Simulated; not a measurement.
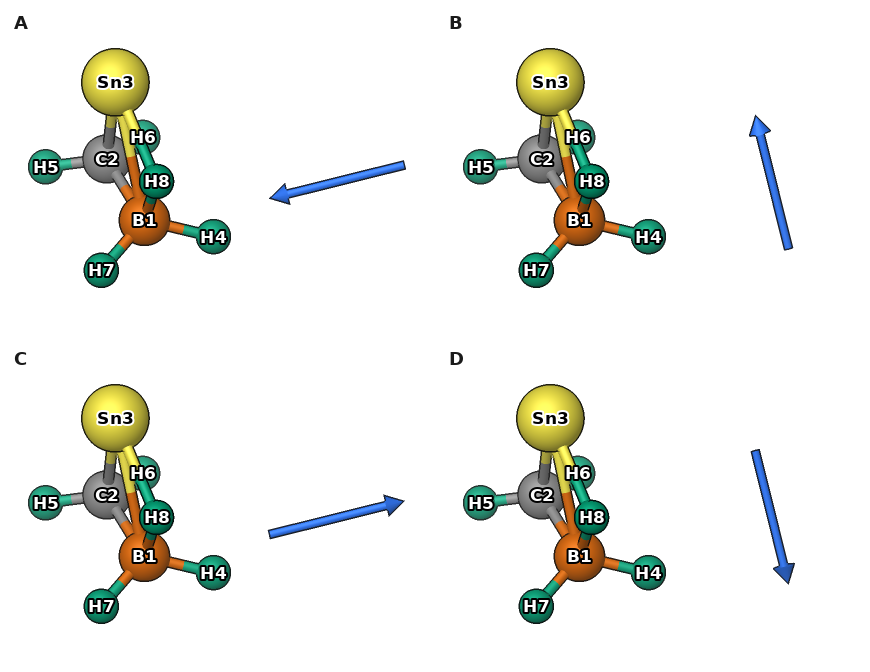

The same molecule four times, each with an arrow. Computed geometry: PBE0-D4/def2-TZVP optimisation. No frequency run is at hand to confirm it as a minimum. Method: RKS PBE0-D4/def2-TZVP, core potentials on Sn.

> Which arrow points along the dipole moment, from the negative to the positive end?

B. The dipole moment is 3.52 D; it points from the side of H4, H7 to the side of Sn3 (the outermost atoms at the two ends).

Cost: the PBE0-D4/def2-TZVP run behind this (8 atoms in its input) took 28 s of wall time on 2 threads of Arm Neoverse V1. The host was shared with other jobs. The program was a development build.
